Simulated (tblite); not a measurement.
# Geometry relaxation, with input and output: Sn22H28

- system: Sn22H28
- method: GFN1-xTB geometry optimisation, gas phase (tblite 0.8.0)

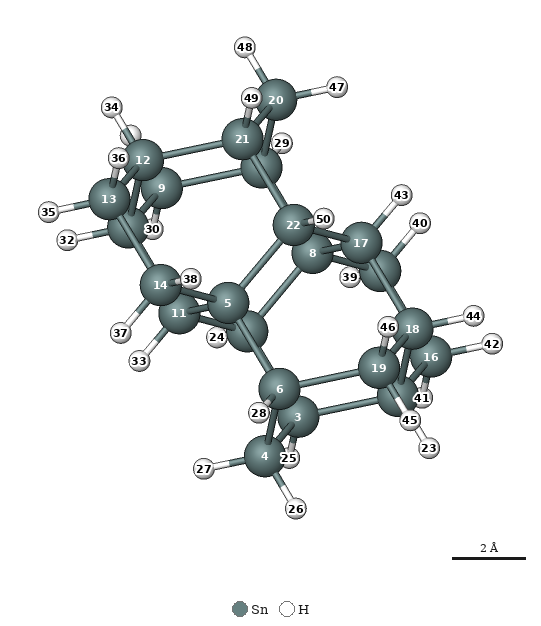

Fig. 1: The starting structure (ball-and-stick view, seen at a tilt; atoms are numbered from 1 in the order of the input). Sticks mark near contacts.

### Input
```
{"job": {"kind": "relax", "xc": "GFN1-xTB", "basis": "xTB"}, "charge": 0, "multiplicity": 1}
Sn     0.004900     2.647300    -4.216300
Sn    -2.297400     1.327200    -0.475200
Sn    -2.289000     1.322300    -3.277100
Sn    -2.294900    -1.320200    -4.220900
Sn    -0.001000    -2.650300    -0.464900
Sn    -0.003300    -2.649600    -3.280700
Sn     0.000100     2.650800     3.274800
Sn     0.003400     2.651800     0.469800
Sn    -2.291500     1.322500     4.214300
Sn    -2.297000    -1.325400     3.279700
Sn    -2.296300    -1.325800     0.466200
Sn    -0.002500    -2.651100     4.214700
Sn    -0.003400    -5.297500     3.283100
Sn     0.002200    -5.298800     0.465600
Sn    -0.002200     5.303300    -0.468100
Sn    -0.001900     5.298800    -3.271800
Sn     2.294600     1.326500    -0.467400
Sn     2.293100     1.321200    -3.279100
Sn     2.293600    -1.322800    -4.212200
Sn     2.297000     1.325500     4.217400
Sn     2.291900    -1.320800     3.279600
Sn     2.293300    -1.323100     0.468100
H      0.003400     2.653700    -5.928100
H     -3.702800     2.131100     0.103500
H     -3.698100     2.138000    -3.850600
H     -2.300300    -1.325500    -5.932200
H     -3.697900    -2.133100    -3.642100
H     -0.000600    -4.270200    -3.850300
H      0.000600     4.271200     3.849500
H     -3.697500     2.135800     3.644800
H     -2.290600     1.325200     5.933600
H     -3.700500    -2.134100     3.851700
H     -3.699600    -2.135300    -0.106900
H      0.002100    -2.650400     5.938400
H     -1.403200    -6.107300     3.848200
H      1.404900    -6.106900     3.848600
H     -1.405200    -6.109000    -0.109100
H      1.405300    -6.106600    -0.107600
H     -1.403300     6.105200     0.104900
H      1.399600     6.112500     0.106200
H     -1.404500     6.106800    -3.847700
H      1.410300     6.103500    -3.847800
H      3.703500     2.136400     0.101400
H      3.701200     2.134900    -3.853300
H      2.290500    -1.322900    -5.932300
H      3.696700    -2.133800    -3.644800
H      3.701000     2.135500     3.640800
H      2.293900     1.327200     5.937000
H      3.700200    -2.135000     3.851700
H      3.700500    -2.134700    -0.103000
```

The first line tells a small driver script what to run in tblite; the rest is the geometry in Å.

Launched with:
```bash
OMP_NUM_THREADS=2 python <driver script> task.json out
```

### Log
```
step      E/eV     max force
  0   -1925.12265    0.552
  1   -1925.18017    0.402
  2   -1925.34084    0.349
  3   -1925.38557    0.390
  4   -1925.51707    0.331
  5   -1925.54129    0.211
  6   -1925.55465    0.188
  7   -1925.56701    0.163
  8   -1925.58328    0.216
  9   -1925.59527    0.269
 10   -1925.60492    0.245
 11   -1925.61495    0.181
 12   -1925.62846    0.207
 13   -1925.64474    0.233
 14   -1925.66111    0.206
 15   -1925.67364    0.182
 16   -1925.68064    0.115
 17   -1925.68404    0.092
 18   -1925.68646    0.072
 19   -1925.68949    0.103
 20   -1925.69440    0.128
 21   -1925.70200    0.162
 22   -1925.71159    0.169
 23   -1925.72084    0.139
 24   -1925.72787    0.150
 25   -1925.73312    0.145
 26   -1925.73815    0.107
 27   -1925.74347    0.143
 28   -1925.74895    0.177
 29   -1925.75473    0.143
 30   -1925.76124    0.162
 31   -1925.76904    0.157
 32   -1925.77864    0.232
 33   -1925.78992    0.280
 34   -1925.80135    0.219
 35   -1925.81051    0.161
 36   -1925.81646    0.122
 37   -1925.82049    0.118
 38   -1925.82374    0.079
 39   -1925.82692    0.113
 40   -1925.83133    0.143
 41   -1925.83892    0.247
 42   -1925.85148    0.318
 43   -1925.86729    0.282
 44   -1925.88168    0.230
 45   -1925.89189    0.176
 46   -1925.89781    0.177
 47   -1925.90359    0.145
 48   -1925.90936    0.145
 49   -1925.91495    0.138
 50   -1925.91964    0.143
 51   -1925.92588    0.165
 52   -1925.93336    0.155
 53   -1925.94139    0.176
 54   -1925.94940    0.167
 55   -1925.95807    0.181
 56   -1925.96754    0.186
 57   -1925.97795    0.197
 58   -1925.98894    0.231
 59   -1926.00018    0.298
 60   -1926.01086    0.280
 61   -1926.02159    0.182
 62   -1926.03121    0.179
 63   -1926.04028    0.204
 64   -1926.05089    0.211
 65   -1926.06290    0.221
 66   -1926.07698    0.243
 67   -1926.09474    0.276
 68   -1926.11563    0.299
 69   -1926.13773    0.325
 70   -1926.15647    0.235
 71   -1926.16892    0.246
 72   -1926.17866    0.264
 73   -1926.18848    0.201
 74   -1926.20166    0.208
 75   -1926.20983    0.242
 76   -1926.22063    0.218
 77   -1926.22867    0.176
 78   -1926.23582    0.133
 79   -1926.24139    0.139
 80   -1926.24663    0.120
 81   -1926.25204    0.138
 82   -1926.25809    0.167
 83   -1926.26505    0.181
 84   -1926.27396    0.203
 85   -1926.28511    0.170
 86   -1926.29625    0.156
 87   -1926.30412    0.139
 88   -1926.30889    0.128
 89   -1926.31255    0.105
 90   -1926.31599    0.091
 91   -1926.31924    0.097
 92   -1926.32258    0.124
 93   -1926.32663    0.137
 94   -1926.33214    0.125
 95   -1926.33952    0.180
 96   -1926.34869    0.207
 97   -1926.35958    0.198
 98   -1926.37229    0.182
 99   -1926.38846    0.223
100   -1926.40870    0.324
101   -1926.42628    0.560
102   -1926.46372    0.494
103   -1926.51924    0.657
104   -1926.58881    0.678
105   -1926.64096    0.511
106   -1926.67551    0.286
107   -1926.74582    0.419
108   -1926.80095    0.435
109   -1926.91648    0.463
110   -1926.99406    0.639
111   -1927.08535    0.596
112   -1927.12596    0.723
113   -1927.19164    0.495
114   -1927.24097    0.429
115   -1927.31918    0.419
116   -1927.41380    0.472
117   -1927.48259    0.468
118   -1927.57619    0.485
119   -1927.64740    0.507
120   -1927.71806    0.622
121   -1927.78732    0.617
122   -1927.87182    0.601
123   -1927.93520    0.467
124   -1927.99864    0.370
125   -1928.06131    0.466
126   -1928.12787    0.523
127   -1928.19750    0.511
128   -1928.27268    0.527
129   -1928.34243    0.476
130   -1928.41053    0.495
131   -1928.48283    0.441
132   -1928.56621    0.417
133   -1928.62937    0.467
134   -1928.70283    0.466
135   -1928.77375    0.472
136   -1928.84116    0.497
137   -1928.90347    0.465
138   -1928.95540    0.394
139   -1929.00142    0.350
140   -1929.04324    0.340
141   -1929.08336    0.343
142   -1929.12491    0.345
143   -1929.16459    0.323
144   -1929.19728    0.285
145   -1929.22327    0.250
146   -1929.24687    0.284
147   -1929.27769    0.309
148   -1929.31868    0.318
149   -1929.36548    0.435
150   -1929.41402    0.426
151   -1929.46873    0.325
152   -1929.50494    0.302
153   -1929.53640    0.286
154   -1929.55609    0.358
155   -1929.57456    0.291
156   -1929.59271    0.193
157   -1929.62206    0.253
158   -1929.64182    0.296
159   -1929.67164    0.312
160   -1929.69546    0.326
161   -1929.72025    0.262
162   -1929.74477    0.258
163   -1929.76339    0.275
164   -1929.77908    0.307
165   -1929.79371    0.232
166   -1929.80883    0.201
167   -1929.82549    0.264
168   -1929.84248    0.284
169   -1929.86501    0.269
170   -1929.89033    0.290
171   -1929.91816    0.274
172   -1929.94614    0.311
173   -1929.97270    0.327
174   -1929.99791    0.312
175   -1930.02122    0.271
176   -1930.04192    0.271
177   -1930.05980    0.267
178   -1930.07871    0.210
179   -1930.09657    0.223
180   -1930.11002    0.170
181   -1930.12092    0.178
182   -1930.13496    0.183
183   -1930.15203    0.253
184   -1930.17091    0.276
185   -1930.18939    0.226
186   -1930.20664    0.224
187   -1930.22467    0.232
188   -1930.24188    0.247
189   -1930.25696    0.223
190   -1930.27026    0.175
191   -1930.28480    0.201
192   -1930.29835    0.242
193   -1930.31485    0.275
194   -1930.33197    0.262
195   -1930.35027    0.219
196   -1930.36749    0.188
197   -1930.38332    0.163
198   -1930.39561    0.170
199   -1930.40735    0.174
200   -1930.41907    0.163
201   -1930.43132    0.161
202   -1930.44235    0.171
203   -1930.45217    0.172
204   -1930.46192    0.165
205   -1930.47351    0.209
206   -1930.48650    0.215
207   -1930.49927    0.181
208   -1930.51005    0.182
209   -1930.51967    0.153
210   -1930.52923    0.167
211   -1930.54046    0.249
212   -1930.55428    0.254
213   -1930.57374    0.266
214   -1930.59347    0.274
215   -1930.61022    0.251
216   -1930.62634    0.204
217   -1930.63766    0.244
218   -1930.64755    0.204
219   -1930.65770    0.134
220   -1930.67024    0.140
221   -1930.67810    0.157
222   -1930.68833    0.136
223   -1930.69529    0.119
224   -1930.70077    0.096
225   -1930.70479    0.104
226   -1930.70877    0.107
227   -1930.71286    0.104
228   -1930.71722    0.087
229   -1930.72169    0.110
230   -1930.72613    0.116
231   -1930.73038    0.117
232   -1930.73438    0.103
233   -1930.73828    0.100
234   -1930.74231    0.103
235   -1930.74661    0.119
236   -1930.75112    0.116
237   -1930.75555    0.094
238   -1930.75981    0.136
239   -1930.76396    0.105
240   -1930.76822    0.104
241   -1930.77248    0.108
242   -1930.77664    0.100
243   -1930.78063    0.107
244   -1930.78451    0.096
245   -1930.78839    0.093
246   -1930.79222    0.087
247   -1930.79574    0.097
248   -1930.79895    0.087
249   -1930.80208    0.083
250   -1930.80538    0.087
251   -1930.80882    0.092
252   -1930.81228    0.093
253   -1930.81577    0.097
254   -1930.81954    0.110
255   -1930.82371    0.114
256   -1930.82782    0.112
257   -1930.83146    0.108
258   -1930.83447    0.104
259   -1930.83712    0.081
260   -1930.83939    0.066
261   -1930.84124    0.060
262   -1930.84279    0.060
263   -1930.84460    0.062
264   -1930.84696    0.092
265   -1930.84985    0.114
266   -1930.85264    0.098
267   -1930.85491    0.060
268   -1930.85660    0.053
269   -1930.85794    0.053
270   -1930.85898    0.061
271   -1930.85987    0.054
272   -1930.86071    0.043
273   -1930.86154    0.039
274   -1930.86225    0.043
275   -1930.86284    0.034
276   -1930.86338    0.034
277   -1930.86389    0.035
278   -1930.86436    0.036
279   -1930.86478    0.032
280   -1930.86516    0.030
281   -1930.86553    0.032
282   -1930.86586    0.027
283   -1930.86618    0.025
284   -1930.86653    0.028
285   -1930.86693    0.033
286   -1930.86737    0.032
287   -1930.86778    0.035
288   -1930.86820    0.040
289   -1930.86869    0.041
290   -1930.86926    0.040
291   -1930.86981    0.041
292   -1930.87027    0.042
293   -1930.87068    0.038
294   -1930.87109    0.043
295   -1930.87151    0.041
296   -1930.87188    0.034
297   -1930.87224    0.035
298   -1930.87267    0.036
299   -1930.87327    0.051
300   -1930.87402    0.053
301   -1930.87479    0.060
302   -1930.87551    0.064
303   -1930.87621    0.054
304   -1930.87688    0.046
305   -1930.87754    0.046
306   -1930.87824    0.048
307   -1930.87908    0.048
308   -1930.88002    0.051
309   -1930.88097    0.057
310   -1930.88180    0.045
311   -1930.88258    0.051
312   -1930.88343    0.059
313   -1930.88463    0.069
314   -1930.88639    0.083
315   -1930.88871    0.081
316   -1930.89088    0.083
317   -1930.89298    0.083
318   -1930.89456    0.085
319   -1930.89650    0.088
320   -1930.89857    0.077
321   -1930.90191    0.078
322   -1930.90349    0.075
323   -1930.90591    0.060
324   -1930.90775    0.069
325   -1930.90969    0.067
326   -1930.91132    0.093
327   -1930.91306    0.071
328   -1930.91542    0.074
329   -1930.91743    0.078
330   -1930.91942    0.069
331   -1930.92120    0.080
332   -1930.92290    0.074
333   -1930.92463    0.075
334   -1930.92627    0.065
335   -1930.92780    0.072
336   -1930.92941    0.080
337   -1930.93130    0.079
338   -1930.93382    0.083
339   -1930.93673    0.094
340   -1930.93987    0.083
341   -1930.94334    0.109
342   -1930.94716    0.119
343   -1930.95086    0.098
344   -1930.95479    0.126
345   -1930.95788    0.194
346   -1930.96361    0.163
347   -1930.97087    0.142
348   -1930.98344    0.191
349   -1930.99305    0.263
350   -1931.00708    0.192
351   -1931.01469    0.228
352   -1931.02529    0.203
353   -1931.03564    0.170
354   -1931.05144    0.124
355   -1931.06297    0.154
356   -1931.07449    0.169
357   -1931.08437    0.164
358   -1931.09387    0.147
359   -1931.10167    0.148
360   -1931.11062    0.152
361   -1931.12337    0.175
362   -1931.14202    0.247
363   -1931.16799    0.380
364   -1931.19059    0.340
365   -1931.21678    0.363
366   -1931.20539    0.603
367   -1931.24608    0.295
368   -1931.25804    0.262
369   -1931.27746    0.191
370   -1931.29353    0.203
371   -1931.30437    0.188
372   -1931.31751    0.200
373   -1931.32914    0.149
374   -1931.33957    0.149
375   -1931.34856    0.155
376   -1931.35620    0.124
377   -1931.36217    0.106
378   -1931.36726    0.099
379   -1931.37257    0.099
380   -1931.37846    0.104
381   -1931.38457    0.143
382   -1931.38966    0.121
383   -1931.39325    0.091
384   -1931.39577    0.078
385   -1931.39793    0.073
386   -1931.40030    0.087
387   -1931.40303    0.098
388   -1931.40604    0.103
389   -1931.40896    0.079
390   -1931.41146    0.069
391   -1931.41356    0.070
392   -1931.41554    0.082
393   -1931.41755    0.070
394   -1931.41973    0.083
395   -1931.42208    0.085
396   -1931.42459    0.074
397   -1931.42728    0.073
398   -1931.43022    0.075
399   -1931.43343    0.073
400   -1931.43668    0.086
401   -1931.43961    0.098
402   -1931.44207    0.093
403   -1931.44426    0.082
404   -1931.44627    0.073
405   -1931.44830    0.076
406   -1931.45048    0.084
407   -1931.45278    0.082
408   -1931.45478    0.076
409   -1931.45626    0.057
410   -1931.45736    0.055
411   -1931.45840    0.049
412   -1931.45951    0.055
413   -1931.46055    0.048
414   -1931.46142    0.049
415   -1931.46213    0.042
416   -1931.46276    0.043
417   -1931.46333    0.042
418   -1931.46388    0.037
419   -1931.46442    0.033
420   -1931.46497    0.039
421   -1931.46555    0.038
422   -1931.46615    0.038
423   -1931.46677    0.047
424   -1931.46740    0.052
425   -1931.46801    0.044
426   -1931.46854    0.033
427   -1931.46903    0.032
428   -1931.46954    0.036
429   -1931.47007    0.033
430   -1931.47053    0.035
431   -1931.47091    0.033
432   -1931.47125    0.029
433   -1931.47155    0.034
434   -1931.47184    0.030
435   -1931.47212    0.034
436   -1931.47245    0.032
437   -1931.47282    0.027
438   -1931.47318    0.028
439   -1931.47351    0.036
440   -1931.47383    0.037
441   -1931.47419    0.034
442   -1931.47456    0.029
443   -1931.47489    0.031
444   -1931.47518    0.028
445   -1931.47544    0.021
446   -1931.47568    0.023
447   -1931.47587    0.023
448   -1931.47604    0.018
```

### Trajectory as extended XYZ (Å, eV, eV/Å), 2 of the 24 frames kept, from step=0 to step=448
```
50
Properties=species:S:1:pos:R:3:forces:R:3 step=0 energy=-1925.12265
Sn    0.0049    2.6473   -4.2163   -0.0300   0.2070   0.3400
Sn   -2.2974    1.3272   -0.4752    0.2470  -0.1460  -0.0990
Sn   -2.2890    1.3223   -3.2771    0.0510  -0.0400  -0.1260
Sn   -2.2949   -1.3202   -4.2209    0.2740   0.0860   0.2980
Sn   -0.0010   -2.6503   -0.4649    0.0020  -0.2710  -0.2950
Sn   -0.0033   -2.6496   -3.2807    0.0040   0.2560   0.1150
Sn    0.0001    2.6508    3.2748    0.0300  -0.2460  -0.0070
Sn    0.0034    2.6518    0.4698   -0.0690   0.2890   0.1610
Sn   -2.2915    1.3225    4.2143    0.2710  -0.1180  -0.1990
Sn   -2.2970   -1.3254    3.2797    0.1310   0.1120  -0.0140
Sn   -2.2963   -1.3258    0.4662    0.1920   0.1770   0.2310
Sn   -0.0025   -2.6511    4.2147    0.0140  -0.1070  -0.1800
Sn   -0.0034   -5.2975    3.2831    0.0720   0.2720  -0.3090
Sn    0.0022   -5.2988    0.4656   -0.0530   0.3650   0.4100
Sn   -0.0022    5.3033   -0.4681    0.0450  -0.4550  -0.2980
Sn   -0.0019    5.2988   -3.2718    0.0630  -0.3020   0.1170
Sn    2.2946    1.3265   -0.4674   -0.1510  -0.1220  -0.2260
Sn    2.2931    1.3212   -3.2791   -0.0380  -0.0550  -0.0090
Sn    2.2936   -1.3228   -4.2122   -0.3260   0.0930   0.1600
Sn    2.2970    1.3255    4.2174   -0.3210  -0.1060  -0.2120
Sn    2.2919   -1.3208    3.2796   -0.0800   0.0600   0.0340
Sn    2.2933   -1.3231    0.4681   -0.1650   0.1110   0.2180
H     0.0034    2.6537   -5.9281   -0.0030   0.0070  -0.1690
H    -3.7028    2.1311    0.1035   -0.0370   0.0430   0.0350
H    -3.6981    2.1380   -3.8506   -0.0040  -0.0090  -0.0480
H    -2.3003   -1.3255   -5.9322   -0.2740  -0.1430   0.0430
H    -3.6979   -2.1331   -3.6421    0.0480   0.0180  -0.3400
H    -0.0006   -4.2702   -3.8503    0.0010  -0.0810  -0.0830
H     0.0006    4.2712    3.8495   -0.0030   0.0660   0.0720
H    -3.6975    2.1358    3.6448    0.0420  -0.0120   0.3320
H    -2.2906    1.3252    5.9336   -0.2710   0.1460  -0.1260
H    -3.7005   -2.1341    3.8517   -0.0810  -0.0360   0.0810
H    -3.6996   -2.1353   -0.1069   -0.0450  -0.0470  -0.0440
H     0.0021   -2.6504    5.9384   -0.0030  -0.0120   0.0400
H    -1.4032   -6.1073    3.8482    0.2230  -0.1860   0.1070
H     1.4049   -6.1069    3.8486   -0.2870  -0.1500   0.0850
H    -1.4052   -6.1090   -0.1091    0.3320  -0.1280  -0.0600
H     1.4053   -6.1066   -0.1076   -0.2840  -0.1560  -0.0770
H    -1.4033    6.1052    0.1049    0.2500   0.1790   0.0880
H     1.3996    6.1125    0.1062   -0.2920   0.1550   0.0700
H    -1.4045    6.1068   -3.8477    0.2640   0.1620  -0.0860
H     1.4103    6.1035   -3.8478   -0.3240   0.1330  -0.0580
H     3.7035    2.1364    0.1014    0.0130   0.0260   0.0340
H     3.7012    2.1349   -3.8533    0.0170   0.0010  -0.0530
H     2.2905   -1.3229   -5.9323    0.2780  -0.1430   0.1370
H     3.6967   -2.1338   -3.6448   -0.0060  -0.0050  -0.3190
H     3.7010    2.1355    3.6408   -0.0320  -0.0080   0.3370
H     2.2939    1.3272    5.9370    0.2790   0.1480  -0.1300
H     3.7002   -2.1350    3.8517    0.0220  -0.0040   0.0550
H     3.7005   -2.1347   -0.1030    0.0140  -0.0240  -0.0340
50
Properties=species:S:1:pos:R:3:forces:R:3 step=448 energy=-1931.47604
Sn    1.7519    2.6701   -3.4833   -0.0040  -0.0090  -0.0110
Sn   -1.2546    0.2415   -0.7933    0.0070  -0.0050  -0.0080
Sn   -1.2298    2.3670   -2.9682    0.0020   0.0030   0.0030
Sn   -2.1920   -0.2885   -3.7586    0.0070   0.0010   0.0040
Sn    1.2539   -2.5601   -0.8891    0.0070   0.0020  -0.0020
Sn   -1.5629   -2.5288   -1.9226   -0.0140   0.0110   0.0050
Sn    1.1438    2.3679    2.4230   -0.0080  -0.0140  -0.0060
Sn   -1.4907    2.6208    1.3768    0.0040  -0.0090  -0.0020
Sn   -1.0398    1.3318    4.3303    0.0030   0.0010   0.0020
Sn   -1.7955   -0.1486    1.9979   -0.0020   0.0020  -0.0030
Sn   -0.8529   -2.5706    1.0176   -0.0020  -0.0020  -0.0070
Sn   -0.2450   -1.6537    3.9665    0.0070   0.0010   0.0010
Sn   -0.0012   -4.4541    3.2524   -0.0040   0.0020  -0.0020
Sn    1.1673   -4.9612    0.6932    0.0060   0.0150   0.0100
Sn   -1.5932    4.5841   -0.7392   -0.0030   0.0010   0.0030
Sn    0.3400    5.0097   -2.7753    0.0110   0.0120  -0.0040
Sn    0.6886    2.4937   -0.6468    0.0000  -0.0020   0.0020
Sn    1.7985    0.1438   -2.1284    0.0010   0.0020  -0.0030
Sn    0.4883   -1.7480   -3.7803    0.0050  -0.0010   0.0100
Sn    2.4528    0.0032    3.5716    0.0090   0.0020   0.0030
Sn    2.1602   -2.5280    2.1317    0.0080   0.0070   0.0040
Sn    1.3061   -0.1154    0.7500    0.0050   0.0030   0.0070
H     0.1751    2.0706   -4.2655    0.0030   0.0070   0.0070
H    -2.9535    0.7667   -0.9292   -0.0160   0.0000  -0.0010
H    -2.1081    3.0669   -4.3260   -0.0070  -0.0010  -0.0070
H    -2.3725   -0.9552   -5.3596   -0.0110  -0.0030   0.0000
H    -3.8476   -0.6810   -3.3906    0.0130   0.0010   0.0020
H    -1.2056   -4.1417   -2.5584    0.0010  -0.0080  -0.0010
H     1.7530    3.8800    3.0789   -0.0030  -0.0010   0.0020
H    -1.9571    2.6397    3.2772   -0.0010   0.0050  -0.0070
H    -2.6796    0.9896    4.9289   -0.0060  -0.0020  -0.0030
H    -3.4412   -0.6772    2.0759    0.0010   0.0000   0.0060
H    -2.2666   -3.6218    0.9679    0.0010   0.0030   0.0000
H    -1.8455   -2.1975    4.5328    0.0060   0.0070  -0.0010
H    -0.9850   -5.8442    3.6379   -0.0030  -0.0020   0.0060
H     1.2497   -4.8920    4.3594    0.0050  -0.0030   0.0030
H     0.1053   -6.1111   -0.0232   -0.0080  -0.0120  -0.0090
H     2.5881   -5.9239    0.4782   -0.0010  -0.0110  -0.0020
H    -3.0296    5.1945   -1.5041    0.0040  -0.0050   0.0030
H    -1.2614    6.1360   -0.0325    0.0010  -0.0020  -0.0010
H     0.4440    6.0320   -4.1749    0.0020   0.0000   0.0050
H     1.6263    5.8201   -1.9677    0.0010  -0.0050   0.0040
H     1.9901    2.8363    0.7753   -0.0100   0.0050   0.0090
H     3.5322    0.0318   -2.2559   -0.0020  -0.0010  -0.0020
H     0.5935   -0.8654   -5.2612   -0.0010   0.0000  -0.0120
H     1.5689   -2.9844   -4.3223   -0.0030   0.0050  -0.0040
H     3.9893    0.8321    3.4544   -0.0060  -0.0020  -0.0010
H     2.1859    0.6527    5.1717   -0.0070   0.0020  -0.0050
H     3.8242   -2.4122    1.4900    0.0050  -0.0050  -0.0010
H     3.0375    0.1054    0.5204   -0.0030   0.0060   0.0050
```

### Results in brief

```json
{"quantity": "outcome", "value": "converged"}
{"quantity": "total energy", "value": "−1931.4760 eV"}
{"quantity": "HOMO", "value": "−10.07 eV"}
{"quantity": "LUMO", "value": "−8.92 eV"}
{"quantity": "point group", "value": "C1"}
{"quantity": "dipole moment", "value": "2.27 D"}
{"quantity": "hardware", "value": "2 CPU threads, shared host"}
{"quantity": "wall time", "value": "1.7 min (CPU time 2.3 min)"}
{"quantity": "peak memory", "value": "0.17 GiB"}
```

The bonding changed during the run.

Hardware: 2 threads of Arm Neoverse N1. The machine was shared with other jobs.
